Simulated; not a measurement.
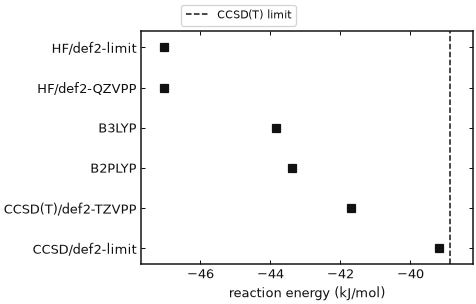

Electronic reaction energy of SiNH₄SF (N[SiH](F)S) + H₂O (O) → SiH₃SOF (O[SiH](F)S) + NH₃ (N) (SMILES in brackets) at several levels (functionals in def2-TZVPP unless a basis is named), isolated molecules at PBE0-D4 triple-zeta geometries, minima by their frequencies, no zero-point or thermal terms. The line is frozen-core CCSD(T) at the basis limit (MP2 extrapolated from triple and quadruple zeta, plus CCSD(T) less MP2 in a smaller set). B2PLYP holds a correlation term that converges slowly with the basis, so part of the distance to the limit is basis error. No dispersion term is added to B2PLYP. The distance of CCSD(T)/def2-TZVPP to the limit includes basis error.

**What range do the values span, the line included?**

From −47.0 kJ/mol (HF/def2-limit) to −38.9 kJ/mol (CCSD(T) limit).

**What do zero-point energy and temperature add?**

Zero-point change 2.5 kJ/mol; at 298.15 K and 1 bar the CCSD(T) limit plus thermal terms gives an enthalpy of reaction of −37.1 and a free energy of −37.1 kJ/mol (harmonic PBE0-D4 modes, ideal gas).
